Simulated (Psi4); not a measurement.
# C2H6S2 (SMILES CSSC): OMP2/cc-pVDZ (density fitting for correlation)

What is the vertical singlet–triplet gap of C2H6S2 at OMP2/cc-pVDZ (density fitting for correlation)? 

Program for the calculation: Psi4 1.11.

1 further run of the same task is left out (set aside as unsound or not needed).

**1. The molecule**

C2H6S2 has 10 atoms, charge 0, and is taken as a singlet. As SMILES, `CSSC`. The coordinates come from a PBE0-D4/def2-TZVP relaxation. This is one conformer, not always the lowest.

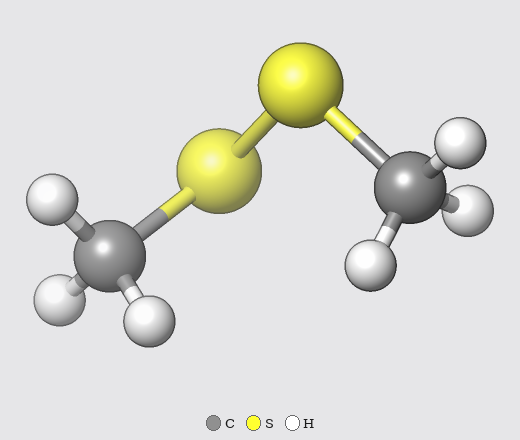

Viewed from a chosen angle; carbon grey, sulfur yellow, hydrogen white.

**2. A single-point energy at OMP2/cc-pVDZ (density fitting for correlation)**

Input file job.json:

```json
{
  "schema_name": "qcschema_input",
  "schema_version": 1,
  "molecule": {
    "schema_name": "qcschema_molecule",
    "schema_version": 2,
    "symbols": ["C", "S", "S", "C", "H", "H", "H", "H", "H", "H"],
    "geometry": [-1.98666907, 2.83799069, -0.59942113, 1.39915322, 2.56379143, -0.29082885, 1.82887694, -0.22620022, 2.29960772, 1.72947735, -3.07004906, 0.41933023, -2.80699919, 1.12476499, -1.39537377, -2.84611652, 3.26261215, 1.22208588, -2.32190649, 4.40778619, -1.89785195, 2.07076189, -4.63474229, 1.72229639, -0.11602918, -3.3223275, -0.45958139, 3.20610934, -3.04038036, -1.01440498],
    "molecular_charge": 0,
    "molecular_multiplicity": 1,
    "fix_symmetry": "c1",
    "fix_com": true,
    "fix_orientation": true
  },
  "driver": "energy",
  "model": {
    "method": "omp2",
    "basis": "cc-pVDZ"
  },
  "keywords": {
    "reference": "rhf",
    "puream": true,
    "e_convergence": 1e-09,
    "d_convergence": 1e-08,
    "scf_type": "pk",
    "num_frozen_docc": 12
  }
}
```

Command:

```console
psi4 --qcschema job.json -n 1 --memory 1600MB
```

stdout:

```text
[...]
  Running in c1 symmetry.
[...]
  Nuclear repulsion =  223.208565161918330
[...]
  Multiplicity = 1
[...]
  Nalpha       = 25
  Nbeta        = 25
[...]
    Number of basis functions: 94
[...]
   @RHF iter   1:  -874.21779864010080   -4.39840e-01   3.35062e-03 ADIIS/DIIS
[...]
   @RHF iter  10:  -874.29229493273601   -1.73941e-11   9.16833e-09 DIIS
[...]
    Orbital Energies [Eh]
    ---------------------
    Doubly Occupied:
       1A    -91.964709     2A    -91.964703     3A    -11.263543
       4A    -11.263541     5A     -8.968189     6A     -8.968006
       7A     -6.650226     8A     -6.649846     9A     -6.647947
      10A     -6.647866    11A     -6.645787    12A     -6.645783
      13A     -1.091262    14A     -1.011125    15A     -0.905493
      16A     -0.783248    17A     -0.610264    18A     -0.598292
      19A     -0.595804    20A     -0.578023    21A     -0.531654
      22A     -0.488885    23A     -0.436784    24A     -0.354569
      25A     -0.346322
[...]
  @RHF Final Energy:  -874.29229493273601
   => Energetics <=
    Nuclear Repulsion Energy =            223.2085651619183295
    One-Electron Energy =               -1649.7779735863164206
    Two-Electron Energy =                 552.2771134916620213
    Total Energy =                       -874.2922949327360129
[...]
 Multipole Moments:
 ------------------------------------------------------------------------------------
     Multipole            Electronic (a.u.)      Nuclear  (a.u.)        Total (a.u.)
 ------------------------------------------------------------------------------------
 L = 1.  Multiply by 2.5417464519 to convert [e a0] to [Debye]
 Dipole X            :        -47.9186158           47.2911521           -0.6274637
 Dipole Y            :        -34.2694494           33.8068223           -0.4626271
 Dipole Z            :        -29.6311623           29.2370867           -0.3940756
 Magnitude           :                                                    0.8735159
[...]
	Warning: cc_lambda option is changed to TRUE
	For this residual convergence, default PCG convergence is:     1.00e-07
[...]
	DF-MP2 Total Energy (a.u.)         :  -874.84856797747705
[...]
	DF-MP2 Total Energy (a.u.)         :  -874.85440797738704
[...]
	DF-OMP2 Total Energy (a.u.)        :  -874.85440797738499
[...]
```

The result, in JSON:

```text
{
 "driver": "energy",
 "model": {
  "method": "omp2",
  "basis": "cc-pVDZ"
 },
 "success": true,
 "return_result": -874.854407977385,
 "properties": {
  "calcinfo_nbasis": 94,
  "calcinfo_nmo": 94,
  "calcinfo_nalpha": 25,
  "calcinfo_nbeta": 25,
  "calcinfo_natom": 10,
  "nuclear_repulsion_energy": 223.20856516191833,
  "return_energy": -874.854407977385,
  "scf_one_electron_energy": -1649.7779735863164,
  "scf_two_electron_energy": 552.277113491662,
  "scf_dipole_moment": [-0.6274636644770055, -0.46262705239704616, -0.3940755940232208],
  "scf_total_energy": -874.292294932736,
  "scf_iterations": 10,
  "mp2_singles_energy": 0.0,
  "mp2_doubles_energy": -0.5562730447410518,
  "mp2_correlation_energy": -0.5562730447410331,
  "mp2_total_energy": -874.848567977477
 }
}
```

It took 20 s on 1 thread of Intel Xeon 6975P-C (Granite Rapids), shared host; peak memory 0.44 GiB.

**3. The triplet at the same level**

Input file c2h6s2.py:

```python
import psi4

psi4.set_memory('1600 MB')
psi4.set_num_threads(1)
psi4.set_output_file('psi4.out', False)

molecule = psi4.geometry("""
0 3
C     -1.051300     1.501800    -0.317200
S      0.740400     1.356700    -0.153900
S      0.967800    -0.119700     1.216900
C      0.915200    -1.624600     0.221900
H     -1.485400     0.595200    -0.738400
H     -1.506100     1.726500     0.646700
H     -1.228700     2.332500    -1.004300
H      1.095800    -2.452600     0.911400
H     -0.061400    -1.758100    -0.243200
H      1.696600    -1.608900    -0.536800
symmetry c1
no_reorient
no_com
""")

options = {'basis': 'cc-pVDZ', 'reference': 'uhf', 'puream': True, 'e_convergence': 1e-09, 'd_convergence': 1e-08, 'scf_type': 'pk', 'num_frozen_docc': 12, 'maxiter': 100}
psi4.set_options(options)

e_tot = psi4.energy('omp2')
print('E =', round(e_tot, 9))
```

Command:

```console
python c2h6s2.py
```

psi4.out:

```text
[...]
  Running in c1 symmetry.
[...]
  Nuclear repulsion =  223.208564869706009
[...]
  Multiplicity = 3
[...]
  Nalpha       = 26
  Nbeta        = 24
[...]
    Number of basis functions: 94
[...]
   @UHF iter   1:  -874.03298518481392   -2.55027e-01   3.29762e-03 DIIS/ADIIS
[...]
   @UHF iter  23:  -874.11905890151729   -1.25056e-11   8.13753e-09 DIIS
[...]
   @S^2 Observed:                2.032619289E+00
[...]
    Orbital Energies [Eh]
    ---------------------
    Alpha Occupied:
       1A    -91.956439     2A    -91.956430     3A    -11.267414
       4A    -11.267410     5A     -8.964808     6A     -8.964717
       7A     -6.654054     8A     -6.653788     9A     -6.644894
      10A     -6.644752    11A     -6.639869    12A     -6.639862
      13A     -1.117215    14A     -1.026051    15A     -0.917566
      16A     -0.822923    17A     -0.627164    18A     -0.608454
      19A     -0.607499    20A     -0.581684    21A     -0.546757
      22A     -0.508282    23A     -0.470500    24A     -0.393542
      25A     -0.380606    26A     -0.176055
    Alpha Virtual:
[...]
  @UHF Final Energy:  -874.11905890151729
   => Energetics <=
    Nuclear Repulsion Energy =            223.2085648697060094
    One-Electron Energy =               -1649.8069390209507219
    Two-Electron Energy =                 552.4793152497275059
    Total Energy =                       -874.1190589015172918
  UHF NO Occupations:
  HONO-2 :   24  A 1.9912343
  HONO-1 :   25  A 1.0000000
[...]
 Multipole Moments:
 ------------------------------------------------------------------------------------
     Multipole            Electronic (a.u.)      Nuclear  (a.u.)        Total (a.u.)
 ------------------------------------------------------------------------------------
 L = 1.  Multiply by 2.5417464519 to convert [e a0] to [Debye]
 Dipole X            :        -48.0300996           47.2911522           -0.7389474
 Dipole Y            :        -34.3516537           33.8068224           -0.5448313
 Dipole Z            :        -29.7011569           29.2370867           -0.4640701
 Magnitude           :                                                    1.0287106
[...]
	Warning: cc_lambda option is changed to TRUE
	For this residual convergence, default PCG convergence is:     1.00e-07
[...]
	DF-SCS-MP2 Total Energy (a.u.)     :  -874.66554315072460
	DF-SOS-MP2 Total Energy (a.u.)     :  -874.66145327442212
[...]
	DF-SCS-OMP2 Total Energy (a.u.)    :  -874.67287008974859
	DF-SOS-OMP2 Total Energy (a.u.)    :  -874.62466996232581
	DF-SCS(N)-OMP2 Total Energy (a.u.) :  -874.36323056986328
[...]
	DF-OMP2 Total Energy (a.u.)        :  -874.68328100038593
[...]
```

On the terminal:

```text
E = -874.683281
```

It took 41 s on 1 thread of Intel Xeon 6975P-C (Granite Rapids), shared host; peak memory 0.44 GiB.

**4. Results**

At OMP2/cc-pVDZ (density fitting for correlation), 12 core orbitals frozen:

| quantity | value |
| --- | --- |
| singlet: total energy | -874.85441 Eh |
| singlet: HOMO energy (Hartree–Fock orbitals) | -9.42 eV |
| singlet: LUMO energy (Hartree–Fock orbitals) | 4.08 eV |
| singlet: HOMO–LUMO gap (Hartree–Fock orbitals) | 13.50 eV |
| singlet: correlation energy (12 core orbitals frozen) | -562.1 mEh |
| triplet: total energy | -874.68328 Eh |
| triplet: HOMO energy (Hartree–Fock orbitals) (highest over α and β) | -4.79 eV |
| triplet: LUMO energy (Hartree–Fock orbitals) (lowest over α and β) | -0.49 eV |
| triplet: correlation energy (12 core orbitals frozen) | -564.2 mEh |
| triplet: ⟨S²⟩ of the reference determinant | 2.033 |
| vertical energy of the triplet above the singlet | 4.657 eV |

**Reading.** At this shape the triplet lies 4.66 eV (449 kJ/mol) above the singlet.
